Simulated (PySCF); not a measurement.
**Property calculation, with input and output: CH5GeOP**

System: CH5GeOP, SMILES O=[CH][GeH2][PH2].
Method: PBE0/aug-cc-pVDZ, RKS (PySCF 2.14.0).

The geometry comes from this level: GFN2-xTB.

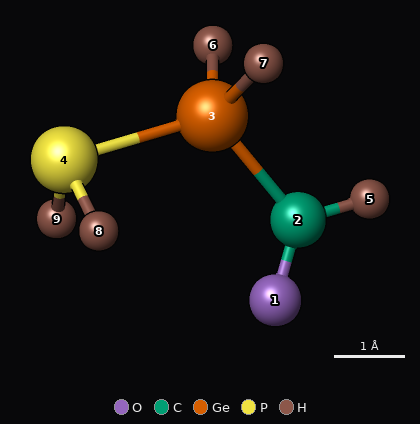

**Figure 1.** The structure as given in the input (ball-and-stick view, seen at a tilt; atoms are numbered from 1 in the order of the input). Sticks mark near contacts. Bond lengths as drawn: C–Ge 2.02 Å, C–H 1.11 Å, C–O 1.20 Å, Ge–H 1.52 Å, Ge–P 2.30 Å and H–P 1.39 Å.

### Key numbers

| quantity | value |
| --- | --- |
| outcome | converged |
| total energy | −2534.128051 hartree |
| basis functions | 154 |
| HOMO | −6.97 eV |
| LUMO | −1.53 eV |
| dipole moment | 1.43 D |
| hardware | 1 thread of Arm Neoverse V1, 24 GiB of memory available, shared host |
| wall time | 56 s |
| peak memory | 1.1 GiB |

### The input (job.py)
```python
import numpy
from pyscf import gto, scf, dft, lo

mol = gto.M(
    atom='''
O   -1.160000  -0.217940  -1.803600
C   -0.245060   0.483670  -1.477460
Ge   0.612960   0.422070   0.345020
P   -0.259350  -1.108650   1.817570
H    0.176000   1.216900  -2.191550
H    0.565730   1.839850   0.876940
H    2.096100   0.227470   0.104450
H   -0.226940  -2.110900   0.853500
H   -1.559450  -0.752470   1.475130
''',
    verbose=3,
    spin=0,
    basis='aug-cc-pvdz',
    charge=0,
    max_memory=1860,
)

mf = dft.RKS(mol, xc='pbe0')
mf.conv_tol = 1e-10
mf.grids.level = 4
mf.kernel()

e_tot = mf.e_tot
print('E(%s) = %.9f' % ('PBE0', e_tot))
mf.analyze()
quad = mf.quad_moment()
occ = mf.mo_coeff[:, mf.mo_occ > 0]
iaos = lo.vec_lowdin(lo.iao.iao(mol, occ), mf.get_ovlp())
c = iaos.T @ mf.get_ovlp() @ occ
pop_iao, q_iao = scf.hf.mulliken_pop(lo.iao.reference_mol(mol), (c * mf.mo_occ[mf.mo_occ > 0]) @ c.T, numpy.eye(c.shape[0]), verbose=0)
print('IAO charges', numpy.round(q_iao, 4))
```

Launched with:
```bash
OMP_NUM_THREADS=1 python job.py
```

### Output
```
converged SCF energy = -2534.12805121841
E(PBE0) = -2534.128051218
**** MO energy ****
MO #1   energy= -399.151646031136  occ= 2
MO #2   energy= -77.2374443720057  occ= 2
MO #3   energy= -49.9699986120732  occ= 2
MO #4   energy= -44.4516175035257  occ= 2
MO #5   energy= -44.4514684558522  occ= 2
MO #6   energy= -44.4514323601316  occ= 2
MO #7   energy= -19.2496511457063  occ= 2
MO #8   energy= -10.3354669704589  occ= 2
MO #9   energy= -6.62361257693394  occ= 2
MO #10  energy= -6.31600441702541  occ= 2
MO #11  energy= -4.75915461079093  occ= 2
MO #12  energy= -4.75876330364249  occ= 2
MO #13  energy= -4.75580381617493  occ= 2
MO #14  energy= -4.47000656907124  occ= 2
MO #15  energy= -4.4693175980511   occ= 2
MO #16  energy= -4.46929174427238  occ= 2
MO #17  energy= -1.26197155297484  occ= 2
MO #18  energy= -1.26188392172676  occ= 2
MO #19  energy= -1.2610741456222   occ= 2
MO #20  energy= -1.25926459223057  occ= 2
MO #21  energy= -1.25874523143682  occ= 2
MO #22  energy= -1.10610148846821  occ= 2
MO #23  energy= -0.686901247069882 occ= 2
MO #24  energy= -0.644175269150734 occ= 2
MO #25  energy= -0.552622712532478 occ= 2
MO #26  energy= -0.490009334031495 occ= 2
MO #27  energy= -0.439362234713622 occ= 2
MO #28  energy= -0.433040721542096 occ= 2
MO #29  energy= -0.413201703630531 occ= 2
MO #30  energy= -0.353304671876411 occ= 2
MO #31  energy= -0.345951230497508 occ= 2
MO #32  energy= -0.302209745422994 occ= 2
MO #33  energy= -0.256198252617943 occ= 2
MO #34  energy= -0.056343021682943 occ= 0
MO #35  energy= -0.0114628638443404 occ= 0
MO #36  energy= -0.0074923840161869 occ= 0
MO #37  energy= 0.0017963567191579 occ= 0
MO #38  energy= 0.0140773319640073 occ= 0
MO #39  energy= 0.0267070143745357 occ= 0
MO #40  energy= 0.0272484061219084 occ= 0
MO #41  energy= 0.0374298647334252 occ= 0
MO #42  energy= 0.0427724788105473 occ= 0
MO #43  energy= 0.0432243929532188 occ= 0
MO #44  energy= 0.0537137187441781 occ= 0
MO #45  energy= 0.0610877540016039 occ= 0
MO #46  energy= 0.0746099065153865 occ= 0
MO #47  energy= 0.0802386089931293 occ= 0
MO #48  energy= 0.0876820926194304 occ= 0
MO #49  energy= 0.0975601848498364 occ= 0
MO #50  energy= 0.101323578128475  occ= 0
MO #51  energy= 0.112433254663086  occ= 0
MO #52  energy= 0.119592065375911  occ= 0
MO #53  energy= 0.125544328748263  occ= 0
MO #54  energy= 0.130048768504722  occ= 0
MO #55  energy= 0.132407550007949  occ= 0
MO #56  energy= 0.145881108697582  occ= 0
MO #57  energy= 0.161934917984007  occ= 0
MO #58  energy= 0.170411992910882  occ= 0
MO #59  energy= 0.179348255983216  occ= 0
MO #60  energy= 0.193055407252932  occ= 0
MO #61  energy= 0.213759833922486  occ= 0
MO #62  energy= 0.217487552474432  occ= 0
MO #63  energy= 0.256830230161971  occ= 0
MO #64  energy= 0.260049446785613  occ= 0
MO #65  energy= 0.261863261045593  occ= 0
MO #66  energy= 0.263443829793123  occ= 0
MO #67  energy= 0.274136276441872  occ= 0
MO #68  energy= 0.286544637891418  occ= 0
MO #69  energy= 0.296853342009894  occ= 0
MO #70  energy= 0.311065738500721  occ= 0
MO #71  energy= 0.31518407898479   occ= 0
MO #72  energy= 0.321234471353423  occ= 0
MO #73  energy= 0.342631456612859  occ= 0
MO #74  energy= 0.362843580188249  occ= 0
MO #75  energy= 0.379939762003039  occ= 0
MO #76  energy= 0.382880860711518  occ= 0
MO #77  energy= 0.390770701174702  occ= 0
MO #78  energy= 0.397328174079583  occ= 0
MO #79  energy= 0.403689412709318  occ= 0
MO #80  energy= 0.4194026725111    occ= 0
MO #81  energy= 0.428495823477971  occ= 0
MO #82  energy= 0.430490827715813  occ= 0
MO #83  energy= 0.461359498551893  occ= 0
MO #84  energy= 0.464408998226024  occ= 0
MO #85  energy= 0.475409281002138  occ= 0
MO #86  energy= 0.485787454568877  occ= 0
MO #87  energy= 0.512775646146333  occ= 0
MO #88  energy= 0.513210180358843  occ= 0
MO #89  energy= 0.5270120121373    occ= 0
MO #90  energy= 0.541338057035238  occ= 0
MO #91  energy= 0.558542440163917  occ= 0
MO #92  energy= 0.579729480260027  occ= 0
MO #93  energy= 0.612933155507398  occ= 0
MO #94  energy= 0.620760754305263  occ= 0
MO #95  energy= 0.623700376075637  occ= 0
MO #96  energy= 0.628056382600196  occ= 0
MO #97  energy= 0.672503604414973  occ= 0
MO #98  energy= 0.679691733111104  occ= 0
MO #99  energy= 0.70774172853768   occ= 0
MO #100 energy= 0.711064647157146  occ= 0
MO #101 energy= 0.73771077461321   occ= 0
MO #102 energy= 0.744604428592669  occ= 0
MO #103 energy= 0.78167627800765   occ= 0
MO #104 energy= 0.807019144088404  occ= 0
MO #105 energy= 0.819886517509268  occ= 0
MO #106 energy= 0.837080304538254  occ= 0
MO #107 energy= 0.84579503474502   occ= 0
MO #108 energy= 0.872070893350612  occ= 0
MO #109 energy= 0.87413833005109   occ= 0
MO #110 energy= 0.916292099807171  occ= 0
MO #111 energy= 0.927993796131756  occ= 0
MO #112 energy= 0.941086238086889  occ= 0
MO #113 energy= 0.998575895781727  occ= 0
MO #114 energy= 1.02971877700881   occ= 0
MO #115 energy= 1.05541528975188   occ= 0
MO #116 energy= 1.07465052555137   occ= 0
MO #117 energy= 1.08964048425584   occ= 0
MO #118 energy= 1.10716676168502   occ= 0
MO #119 energy= 1.11980210732691   occ= 0
MO #120 energy= 1.15501422126962   occ= 0
MO #121 energy= 1.21145955752764   occ= 0
MO #122 energy= 1.23233034139495   occ= 0
MO #123 energy= 1.36337619525047   occ= 0
MO #124 energy= 1.38538473646881   occ= 0
MO #125 energy= 1.39728556617364   occ= 0
MO #126 energy= 1.47152008037667   occ= 0
MO #127 energy= 1.49317833348043   occ= 0
MO #128 energy= 1.58254799795619   occ= 0
MO #129 energy= 1.60319468047928   occ= 0
MO #130 energy= 1.62603065411585   occ= 0
MO #131 energy= 1.65970218961686   occ= 0
MO #132 energy= 1.65994174277239   occ= 0
MO #133 energy= 1.70316319314308   occ= 0
MO #134 energy= 1.78432391949813   occ= 0
MO #135 energy= 1.80334221516562   occ= 0
MO #136 energy= 1.80375306485255   occ= 0
MO #137 energy= 1.80885459341811   occ= 0
MO #138 energy= 1.84573915748139   occ= 0
MO #139 energy= 1.84973724709386   occ= 0
MO #140 energy= 1.92021165756752   occ= 0
MO #141 energy= 1.96710707825623   occ= 0
MO #142 energy= 1.99876206153504   occ= 0
MO #143 energy= 2.05489865602324   occ= 0
MO #144 energy= 2.06164907695355   occ= 0
MO #145 energy= 2.11314906318807   occ= 0
MO #146 energy= 2.1143053398946    occ= 0
MO #147 energy= 2.22053916627667   occ= 0
MO #148 energy= 2.48570975406731   occ= 0
MO #149 energy= 2.89937273720926   occ= 0
MO #150 energy= 3.32551153684326   occ= 0
MO #151 energy= 3.35003823823679   occ= 0
MO #152 energy= 3.36842531658593   occ= 0
MO #153 energy= 3.46645913316407   occ= 0
MO #154 energy= 3.68950914373447   occ= 0
 ** Mulliken atomic charges  **
charge of    0O =     -0.34888
charge of    1C =      0.12031
charge of    2Ge =      0.29503
charge of    3P =     -0.10958
charge of    4H =      0.07297
charge of    5H =     -0.04711
charge of    6H =     -0.04693
charge of    7H =      0.03178
charge of    8H =      0.03242
Dipole moment(X, Y, Z, Debye):  1.09194,  0.89240,  0.21398
Traceless quadrupole moment (Debye*A):

IAO charges [-0.3586  0.059   0.3812 -0.0704  0.1091 -0.0732 -0.073   0.0126  0.0133]
```

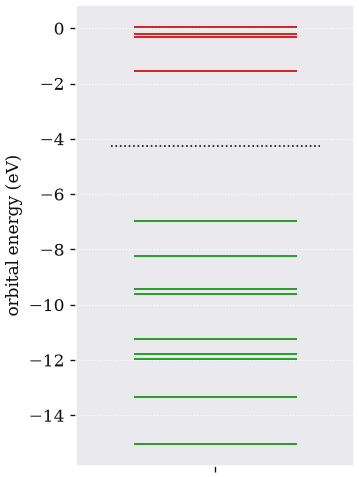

**Figure 2.** Orbital energies near the frontier; the dotted line parts filled from empty levels, and levels within 0.02 eV of each other stand side by side. Highest filled −6.97 eV, lowest empty −1.53 eV, 5.44 eV apart.
